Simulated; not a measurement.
# Glassy 48SiO₂-24B₂O₃-14Na₂O-14MgO (mol %): density of states

Glassy 48SiO₂-24B₂O₃-14Na₂O-14MgO (mol %). The cell has 97 atoms. It was melted and quenched with a classical force field, then relaxed with the functional used here. Computed with PBE (a plane-wave cutoff of 420 eV and the Γ point alone). The curves show what each element contributes.

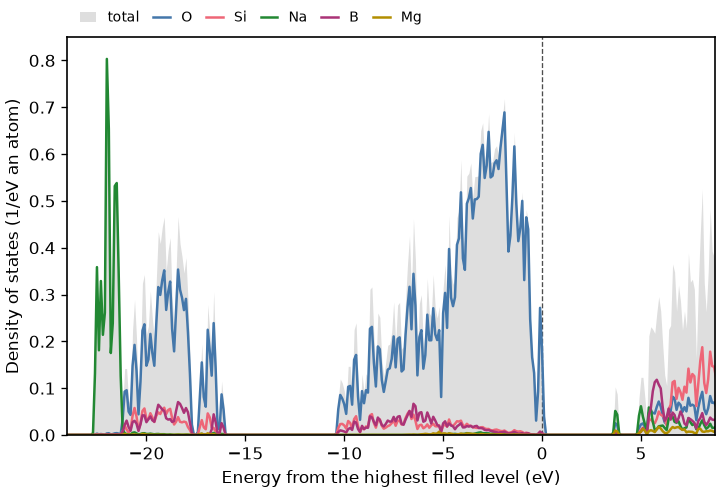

Filled and empty levels are 3.7 eV apart. Only the Γ point was run; other k-points may narrow this a little. The uppermost 1.5 eV of filled states are almost all O p. The coloured curves come from projections on atomic orbitals, which miss part of the empty states. The lone peak at 3.7 eV is a single level: the Γ point catches only the bottom of that band, and more k-points would fill the empty stretch above it. Gaps from PBE are as a rule too small. Another cell of the same composition would give somewhat different levels, above all at the edges of the gap, where single levels can stand apart from the rest.

The run (SCF and DOS, PBE, Na8Mg4Si14B14O57, 97 atoms, k-mesh 1×1×1, cutoff 420 eV) took 19 s on 4 threads of Arm Neoverse V2, shared host.
